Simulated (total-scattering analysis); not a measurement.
# Amorphous Si: structure factor

600 atoms of amorphous Si at 300 K were simulated by classical molecular dynamics, EDIP (Justo, Bazant, Kaxiras, Bulatov and Yip, Phys. Rev. B 58, 2539 (1998)). The density is 2.32 g/cm³. All curves are averages over 8.4 ps. How it was made: 600 atoms placed at random at 2.35 g/cm³, melted at 2500 K for 8 ps, cooled at 50 K/ps. So fast a quench leaves no time for crystals. In real amorphous material nearly every atom has four neighbours; what goes beyond that here comes from the fast quench and the potential.

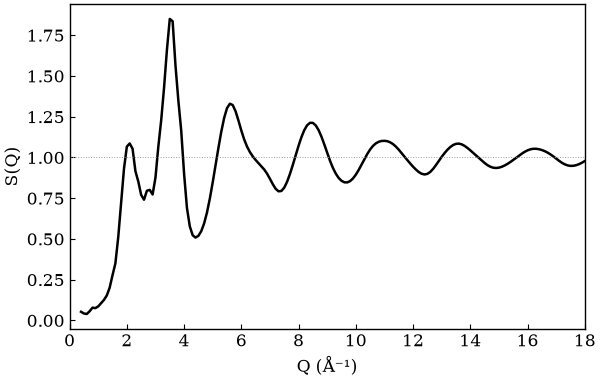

The highest peak, about 1.9, stands at 3.55 Å⁻¹. With a single element every pair has the same weight, so X-rays and neutrons give the same S(Q). The nearest neighbours lie 2.41 Å apart. A smaller peak comes before it, at 2.1 Å⁻¹. Further peaks follow at 5.6 and 8.4 Å⁻¹, lower and lower as S(Q) settles to 1. Beyond 6 Å⁻¹ the maxima of the curve follow one another every 2.58 Å⁻¹ or so. Such a ripple comes from one sharp distance of about 2π/2.58 = 2.4 Å: the nearest Si–Si pairs, 2.41 Å apart.

Cost of the run (LAMMPS, dynamics of 56053 steps in all, Si, 600 atoms): 36 s of wall time on 1 thread of Arm Neoverse V1, shared host.
